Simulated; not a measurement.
## Geometry relaxation, with input and output: Al$_{2}$Ga$_{3}$P$_{5}$ (part 1 of 2)

System: Al$_{2}$Ga$_{3}$P$_{5}$ (I-4m2, 10 atoms in the cell).
Method: DFT PBE, scalar-relativistic, plane waves, PAW, no spin polarisation.

The structure was made by a generator, so it may or may not be a known phase.

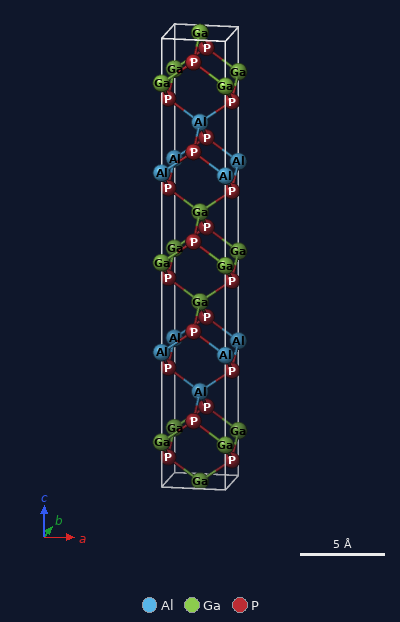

Fig. 1: The structure as given in the input (ball-and-stick view of the cell 2 times as large as that of the calculation, set on its symmetry axes, seen slightly off an axis). An atom can appear more than once, as a periodic image. Near neighbours in the periodic cell (some may lie outside the picture): Al has 4 P at 2.38 Å; Ga has 4 P at 2.38 to 2.39 Å; P has 4 Ga at 2.38 Å; P has 2 Al at 2.38 Å and 2 Ga at 2.39 Å; P has 4 Al at 2.38 Å.

Input
```yaml
crystal:
  lattice:
    - [-1.9470194178, 1.9470194178, 13.7670423679]
    - [1.9470194178, -1.9470194178, 13.7670423679]
    - [1.9470194178, 1.9470194178, -13.7670423679]
  atoms:
    - { symbol: Al, position: [0.7000018663, 0.7000018663, 0.0] }
    - { symbol: Al, position: [0.2999981337, 0.2999981337, 0.0] }
    - { symbol: Ga, position: [0.9000145246, 0.9000145246, 0.0] }
    - { symbol: Ga, position: [0.5, 0.5, 0.0] }
    - { symbol: Ga, position: [0.0999854754, 0.0999854754, 0.0] }
    - { symbol: P, position: [0.5499797375, 0.0499797375, 0.5] }
    - { symbol: P, position: [0.1502070171, 0.6502070171, 0.5] }
    - { symbol: P, position: [0.75, 0.25, 0.5] }
    - { symbol: P, position: [0.3497929829, 0.8497929829, 0.5] }
    - { symbol: P, position: [0.9500202625, 0.4500202625, 0.5] }
basis:
  ecutwfc: 420
kpoints:
  mp_grid: { grid: [10, 10, 10] }
hamiltonian:
  xc: pbe
scf:
  occupations: { method: fixed }
output:
  forces: true
  stress: true
  eigenvalues: true
relax:
  adjacent_minimum: "off"
  f_tol: 0.001
  max_steps: 60
  cell: { stress_tol: 0.01 }
```

Run on 4 threads of Intel Xeon (Granite Rapids), 64 GiB of memory available, shared host.

Launched with:
```bash
dft run input.yaml --threads 4 --pin off --max-ram 8192MiB --backend cpu --events-out ev --progress --plain --runs-dir out
```

Log
```
basis.fft_grid_basis auto: the FFT boxes are laid along the combinations [[1, 0, 1], [0, 1, 1], [0, 0, 1]] of the cell's own vectors, 3.894, 3.894 and 14.040 Å long. The dense box has 27×27×96 points. Along the cell's own vectors, as sized, it would have 96×96×96, 12.64 times as many. Of the 8 symmetry operations that the crystal satisfies within crystal.symmetry.tolerance (time reversal apart; of a slab, those that keep its plane) the dense box along the cell's own vectors carries 8, and the one as laid loses 6 of those. basis.fft_grid_basis: typed keeps the cell's own vectors: state it where this run's energies or levels are differenced outside the engine with another run's, or held beside a run that keeps those vectors.
Engine: dft, x86_64-unknown-linux-gnu
Pseudopotentials: kind: paw
Pseudopotential: Al, paw, valence charge 3, recommended cutoff 420 eV (normal), Al.paw
Pseudopotential: Ga, paw, valence charge 13, recommended cutoff 420 eV (normal), Ga.paw
Pseudopotential: P, paw, valence charge 5, recommended cutoff 420 eV (normal), P.paw
Functional definition: PBE
  parameter kappa = 0.804
  parameter beta = 0.06672455060314922
  exchange = pbe_x(kappa = kappa, mu = beta*pi^2/3)
  correlation = pbe_c(beta = beta)
Crystal: 10 atoms, lattice volume = 208.757 Å³
Basis set: ecut = 420 eV, 4139 PW (Γ), FFT grids on a1+a3, a2+a3, a3, exchange–correlation on 54×54×192 points (8 copies of the dense FFT grid, shifted against one another)
Bands: 45, of which v1, the nominal top of the filled ones, is band 35 counted from 1 (34 counted from 0)
Symmetry: 8 space group operations
Space group: I-4m2 (ITA 119), of the structure as read, at distance tolerance 5.9e-5 Å
k-points: 102 of 1000 (time reversal used)
Non-local potential: Al, projectors of the file, l = 0: 2, l = 1: 2, l = 2: 1
Non-local potential: Ga, projectors of the file, l = 0: 2, l = 1: 2, l = 2: 3, l = 3: 1
Non-local potential: P, projectors of the file, l = 0: 2, l = 1: 2, l = 2: 2
PAW form: soft (Blöchl's): semilocal exchange-correlation on the pseudo side does not see the compensation charge
PAW one-centre angular grid: Al, 110 points (default); XC on 64 Gauss nodes
PAW one-centre angular grid: Ga, 590 points (default); XC on 64 Gauss nodes
PAW one-centre angular grid: P, 110 points (default); XC on 64 Gauss nodes
Initial density: superposition of atomic densities (neutral atoms: chi_scale 0, normalization atom), corrected by the library's trained network
Initial wavefunctions: pseudopotential atomic-orbital guess
Functional: x = pbe(κ = 0.804, μ = 0.2195149727645171), c = pbe(β = 0.06672455060314922)
SCF iter   1: F=—  HF=-16207.556995 eV  |F-HF|=—  |Δ(HF+E_count)|=         —  Δρ=1.43e-3  dr2=8.40e-3  ethr=1.77e-3  ⟨swp⟩=6.1  Hψ=17660  notcnv=0  defer=791
preconditioner: auto → Resta (q_TF=auto, 2.274 Å⁻¹)  ε∞=3.9  [insulator: Δε(μ)=1.568 eV  Ē_g=12.623 eV  n_scr=40 (ndim 8)  ℏωp=21.5 eV  f_vac=0.001  ε∞_Penn≈3.9]
SCF iter   2: F=—  HF=-16207.554189 eV  |F-HF|=—  |Δ(HF+E_count)|=   2.81e-3  Δρ=7.38e-4  dr2=1.75e-3  ethr=1.20e-5  ⟨swp⟩=3.7  Hψ=9826  notcnv=0  defer=816
SCF iter   3: F=—  HF=-16207.554429 eV  |F-HF|=—  |Δ(HF+E_count)|=   2.41e-4  Δρ=3.18e-4  dr2=3.63e-4  ethr=2.50e-6  ⟨swp⟩=2.0  Hψ=7919  notcnv=0  defer=816
SCF iter   4: F=—  HF=-16207.554418 eV  |F-HF|=—  |Δ(HF+E_count)|=   1.09e-5  Δρ=1.27e-4  dr2=5.44e-5  ethr=5.19e-7  ⟨swp⟩=2.0  Hψ=7738  notcnv=0  defer=816
SCF iter   5: F=—  HF=-16207.554594 eV  |F-HF|=—  |Δ(HF+E_count)|=   1.76e-4  Δρ=4.02e-5  dr2=5.13e-6  ethr=7.77e-8  ⟨swp⟩=3.0  Hψ=8969  notcnv=0  defer=816
SCF iter   6: F=—  HF=-16207.554598 eV  |F-HF|=—  |Δ(HF+E_count)|=   4.23e-6  Δρ=1.61e-5  dr2=4.79e-7  ethr=7.33e-9  ⟨swp⟩=2.0  Hψ=7722  notcnv=0  defer=816
SCF iter   7: F=-16207.554599 eV  HF=-16207.554599 eV  |F-HF|=4.92e-8  |Δ(HF+E_count)|=   5.80e-7  Δρ=4.36e-6  dr2=4.48e-8  ethr=1.43e-10  ⟨swp⟩=16.4  Hψ=29176  notcnv=0
SCF 1 converged in 7 iterations: F = -16207.554599 eV  dr2 = 4.48e-8
  greatest PAW one-centre occupation: 0.994 electrons in one spin orbital (limit 2), on the Ga atom at site 2 (counted from 0), in its partial waves of l = 2
relax step   1: F+E_penalty+E_count = -16207.55459863 eV  Δ(F+E_penalty+E_count) = +0.000e0 eV  max|allowed force component| = 2.811e-3 eV/Å  Δτ_max = 0.0000 Å  P = +0.007 GPa  Ω = 208.757 Å³  (7 SCF iters, dr2 threshold 1.00e-7 eV, accepted)
Crystal: 10 atoms, lattice volume = 208.771 Å³
Basis set: ecut = 420 eV, 4137 PW (Γ), FFT grids on a1+a3, a2+a3, a3, exchange–correlation on 54×54×192 points (8 copies of the dense FFT grid, shifted against one another)
Initial density: handed on by an earlier stage of this run
Initial wavefunctions: those handed on with the density
iter 1 solved again at ethr=3.28e-9 eV; its pass at ethr=3.10e-3 eV (dr2=2.30e-6 eV) is discarded
SCF iter   1: F=—  HF=-16207.554576 eV  |F-HF|=—  |Δ(HF+E_count)|=         —  Δρ=3.79e-5  dr2=2.52e-6  ethr=3.28e-9  ⟨swp⟩=3.2  Hψ=17987  notcnv=0  defer=436
preconditioner: auto → Resta (q_TF=auto, 2.274 Å⁻¹)  ε∞=3.9  [insulator: Δε(μ)=1.574 eV  Ē_g=12.575 eV  n_scr=40 (ndim 8)  ℏωp=21.5 eV  f_vac=0.000  ε∞_Penn≈3.9]
SCF iter   2: F=—  HF=-16207.554606 eV  |F-HF|=—  |Δ(HF+E_count)|=   2.99e-5  Δρ=2.24e-5  dr2=8.95e-7  ethr=3.28e-9  ⟨swp⟩=2.1  Hψ=5663  notcnv=0  defer=436
SCF iter   3: F=—  HF=-16207.554606 eV  |F-HF|=—  |Δ(HF+E_count)|=   1.70e-7  Δρ=4.20e-6  dr2=8.96e-8  ethr=1.28e-9  ⟨swp⟩=3.0  Hψ=7786  notcnv=0  defer=436
SCF iter   4: F=—  HF=-16207.554606 eV  |F-HF|=—  |Δ(HF+E_count)|=   1.19e-8  Δρ=1.50e-6  dr2=3.55e-9  ethr=1.28e-10  ⟨swp⟩=2.0  Hψ=7724  notcnv=0  defer=436
SCF iter   5: F=-16207.554606 eV  HF=-16207.554606 eV  |F-HF|=5.24e-10  |Δ(HF+E_count)|=   2.71e-9  Δρ=5.68e-7  dr2=4.69e-10  ethr=1.53e-12  ⟨swp⟩=12.3  Hψ=28114  notcnv=0
SCF 2 converged in 5 iterations: F = -16207.554606 eV  dr2 = 4.69e-10
  greatest PAW one-centre occupation: 0.994 electrons in one spin orbital (limit 2), on the Ga atom at site 4 (counted from 0), in its partial waves of l = 2
relax step   2: F+E_penalty+E_count = -16207.55460590 eV  Δ(F+E_penalty+E_count) = -7.272e-6 eV  max|allowed force component| = 4.268e-4 eV/Å  Δτ_max = 0.0003 Å  P = +0.001 GPa  Ω = 208.771 Å³  energy of the carried Pulay correction = -3.080e-6 eV  (5 SCF iters, dr2 threshold 1.07e-9 eV, accepted)
Crystal: 10 atoms, lattice volume = 208.773 Å³
iter 1 solved again at ethr=1.90e-10 eV; its pass at ethr=3.10e-3 eV (dr2=1.33e-7 eV) is discarded
SCF iter   1: F=—  HF=-16207.554577 eV  |F-HF|=—  |Δ(HF+E_count)|=         —  Δρ=9.42e-6  dr2=1.36e-7  ethr=1.90e-10  ⟨swp⟩=3.2  Hψ=18007  notcnv=0  defer=1
SCF iter   2: F=—  HF=-16207.554607 eV  |F-HF|=—  |Δ(HF+E_count)|=   2.98e-5  Δρ=5.45e-6  dr2=4.95e-8  ethr=1.90e-10  ⟨swp⟩=2.0  Hψ=6184  notcnv=0  defer=1
SCF iter   3: F=—  HF=-16207.554607 eV  |F-HF|=—  |Δ(HF+E_count)|=   5.64e-9  Δρ=1.09e-6  dr2=3.70e-9  ethr=7.08e-11  ⟨swp⟩=2.6  Hψ=6247  notcnv=0  defer=1
SCF iter   4: F=—  HF=-16207.554607 eV  |F-HF|=—  |Δ(HF+E_count)|=  3.64e-10  Δρ=4.84e-7  dr2=3.82e-10  ethr=5.28e-12  ⟨swp⟩=2.0  Hψ=7723  notcnv=0  defer=1
SCF iter   5: F=-16207.554607 eV  HF=-16207.554607 eV  |F-HF|=1.64e-11  |Δ(HF+E_count)|=  5.46e-11  Δρ=2.40e-7  dr2=9.59e-11  ethr=1.00e-12  ⟨swp⟩=9.9  Hψ=24757  notcnv=0
SCF 3 converged in 5 iterations: F = -16207.554607 eV  dr2 = 9.59e-11
relax step   3: F+E_penalty+E_count = -16207.55460652 eV  Δ(F+E_penalty+E_count) = -6.147e-7 eV  max|allowed force component| = 1.539e-4 eV/Å  Δτ_max = 0.0001 Å  P = +0.001 GPa  Ω = 208.773 Å³  energy of the carried Pulay correction = -3.548e-6 eV  (5 SCF iters, dr2 threshold 2.52e-10 eV, accepted)
Initial wavefunctions: pseudopotential atomic-orbital guess (no wavefunctions were taken with the density)
iter 1 solved again at ethr=1.04e-7 eV; its pass at ethr=3.10e-3 eV (dr2=7.25e-5 eV) is discarded
SCF iter   1: F=—  HF=-16207.554487 eV  |F-HF|=—  |Δ(HF+E_count)|=         —  Δρ=1.27e-6  dr2=2.45e-9  ethr=1.04e-7  ⟨swp⟩=4.4  Hψ=31206  notcnv=0  defer=816
eigensolver tolerance schedule: the retry pair's looser diagonalisation over-reported the residual by 29634.10 of it (diagonalisation noise at 99.20 of the residual, at the tolerance the schedule requests for it); recorded, not acted on — ethr = c·dr2/N_el stays at c = 1.0e-1
preconditioner: auto → Resta (q_TF=auto, 2.274 Å⁻¹)  ε∞=3.9  [insulator: Δε(μ)=1.574 eV  Ē_g=12.616 eV  n_scr=40 (ndim 8)  ℏωp=21.5 eV  f_vac=0.000  ε∞_Penn≈3.9]
SCF iter   2: F=—  HF=-16207.554607 eV  |F-HF|=—  |Δ(HF+E_count)|=   1.20e-4  Δρ=4.97e-7  dr2=3.62e-10  ethr=3.49e-12  ⟨swp⟩=4.7  Hψ=11773  notcnv=0  defer=816
SCF iter   3: F=—  HF=-16207.554607 eV  |F-HF|=—  |Δ(HF+E_count)|=  7.64e-11  Δρ=3.15e-7  dr2=1.25e-10  ethr=1.00e-12  ⟨swp⟩=1.6  Hψ=4477  notcnv=0  defer=816
SCF iter   4: F=—  HF=-16207.554607 eV  |F-HF|=—  |Δ(HF+E_count)|=  1.09e-10  Δρ=1.33e-7  dr2=2.26e-11  ethr=1.00e-12  ⟨swp⟩=1.1  Hψ=4158  notcnv=0  defer=816
SCF iter   5: F=-16207.554607 eV  HF=-16207.554607 eV  |F-HF|=3.64e-12  |Δ(HF+E_count)|=  3.64e-12  Δρ=3.27e-8  dr2=1.93e-12  ethr=1.00e-12  ⟨swp⟩=18.0  Hψ=36018  notcnv=0
SCF 4 converged in 5 iterations: F = -16207.554607 eV  dr2 = 1.93e-12
relax step   4: F+E_penalty+E_count = -16207.55460705 eV  Δ(F+E_penalty+E_count) = -5.374e-7 eV  max|allowed force component| = 1.559e-4 eV/Å  Δτ_max = 0.0000 Å  P = +0.001 GPa  Ω = 208.773 Å³  stress off target by 8.41e-4 GPa  SCF on the basis re-selected at this cell (its energy is not comparable with the rows above)  (5 SCF iters)
```

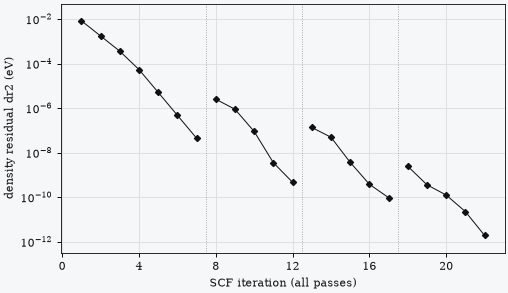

Fig. 2: Convergence of the self-consistent field: density residual dr2 against the SCF iteration. The dotted lines part the SCF passes of the relaxation: geometry steps, rejected trials and re-solves on a re-selected basis. The passes take 7, 5, 5 and 5 iterations.

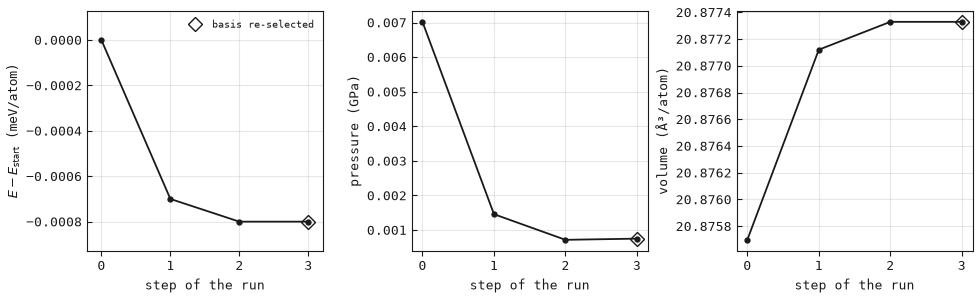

Fig. 3: Progress of the relaxation, step by step (the first geometry is step 0 here and step 1 in the log). After 2 geometry steps the energy has fallen by next to nothing (0.0 meV per atom). Largest force component: 0.0028 eV/Å at the start, 0.00016 eV/Å at the end. Pressure: 0.01 GPa at the start and 0.00 GPa at the end. No atom moves by more than 0.005 Å relative to the cell. The space group stays I-4m2 (No. 119). A last SCF at the same geometry on a re-selected plane-wave basis shifts the energy by next to nothing (0.0 meV per atom).

Timing: the PBE cell relaxation behind this (10 atoms in its input) needed 43 s (wall time) on 4 threads of Intel Xeon 6975P-C (Granite Rapids). The machine was shared with other jobs. The program was a development build.
